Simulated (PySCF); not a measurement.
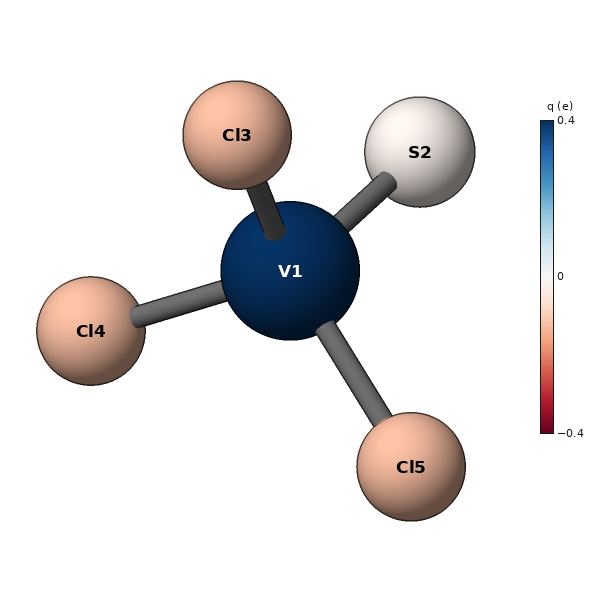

Atoms are coloured by their Mulliken charges. Charge 0, singlet. The geometry was computed by an optimisation with PBE0/def2-SVP. Level of theory: RKS-based PBE0, V def2-SVP, S def2-SVP, Cl def2-SVP; non-relativistic; density fitting (PySCF 2.14.0).

List the Mulliken charges.

| atom | value (e) |
| --- | --- |
| V1 | 0.39 |
| S2 | −0.02 |
| Cl3 | −0.12 |
| Cl4 | −0.12 |
| Cl5 | −0.12 |

Mulliken values depend strongly on the basis set and can even reverse the polarity of a bond. The search tried a few shapes and spins; others may lie lower.

Cost: the PySCF run behind this (5 atoms in its input) needed 97 s of wall time on 2 threads of Arm Neoverse N1. The host was shared with other jobs, which can slow a run.
